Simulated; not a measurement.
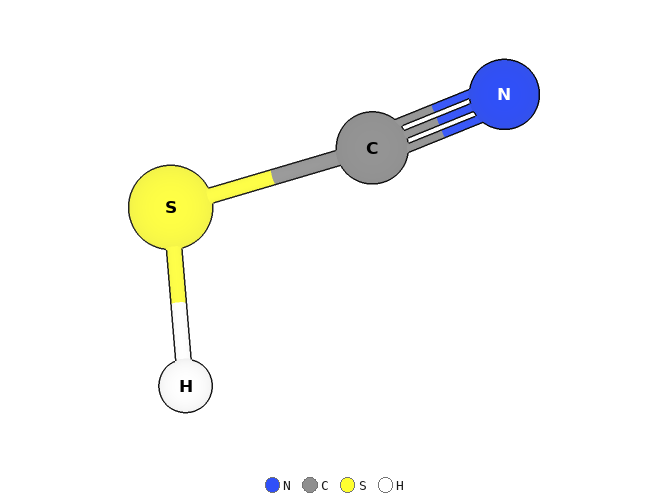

Geometry: atoms displaced at random (about 0.05 Å) from a stationary point of GFN2-xTB. Program: an electronic-structure code.

At this fixed geometry, give dipole (D) at these levels: HSE06 (plane-wave form)-D4/def2-TZVPP; PBE-D4/def2-TZVPP; PBE0-D4/def2-TZVPP; RHF-CCSD(T) (frozen core)/def2-TZVPP; r2SCAN-D4/def2-TZVPP; revPBE-D4/def2-TZVPP; ωB97M-V/def2-TZVPP.

```tsv
level	dipole (D)
HSE06 (plane-wave form)-D4/def2-TZVPP	3.51
PBE-D4/def2-TZVPP	3.46
PBE0-D4/def2-TZVPP	3.51
RHF-CCSD(T) (frozen core)/def2-TZVPP	3.40
r2SCAN-D4/def2-TZVPP	3.53
revPBE-D4/def2-TZVPP	3.42
ωB97M-V/def2-TZVPP	3.50
```

Time and hardware: 7 timed runs behind this (inputs of 4 atoms) needed 0.5 to 12 s of wall time each (median 0.8 s), on 4 threads (processor not recorded). The program was a development build.
